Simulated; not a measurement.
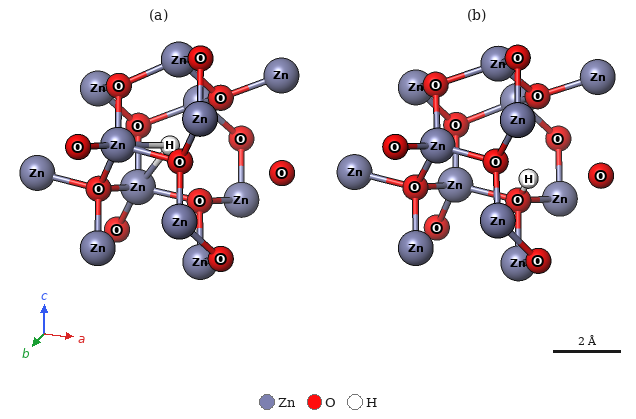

The structure of a defect cell of composition Zn47O48H (cell charge −1) before (left) and after (right) a relaxation, at one scale.

A ball-and-stick model of the atoms within 4.2 Å of the atom that moves most (axes of the cell of the calculation (origin shifted)), seen from a free direction.

Method: DFT, PBEsol, PAW, plane waves. Settings: plane-wave cutoff 420 eV; k-point mesh 1 × 1 × 1; mesh shifted by (0.25, 0.25, 0.25); collinear spin; atoms relaxed in a fixed cell; force threshold 0.03 eV/Å; at most 80 steps.

Question: Summarise the run.

Answer: The largest move is that of the H atom, 1.57 Å along [3 0 −2]. By element the largest moves are H 1.57 Å, Zn 0.13 Å, O 0.10 Å. The cell stays as it was. Among the contacts that change: H–Zn 2.170 → 3.328 Å, H–O 2.074 → 0.997 Å, H–Zn 2.101 → 2.550 Å, O–Zn 2.007 → 1.898 Å. New bonds form, among them: H–O (2.07 → 1.00 Å). Among the angles between lasting bonds that change: Zn–O–Zn 110.2° → 114.0°, O–Zn–O 107.6° → 111.4°, Zn–O–Zn 107.9° → 111.4°. The energy falls by 4.715 eV per cell of the calculation in 11 geometry steps. Largest force component: 1.6 eV/Å at the start, 0.026 eV/Å at the end. The program noted that the starting moments weren't kept. Cost: 14 s on 1 × NVIDIA GB200 with 8 threads of Arm Neoverse-V2, peak memory 2.2 GiB.

Limits of the set-up: the cell is charged, on a uniform background, and energies carry no finite-size correction.
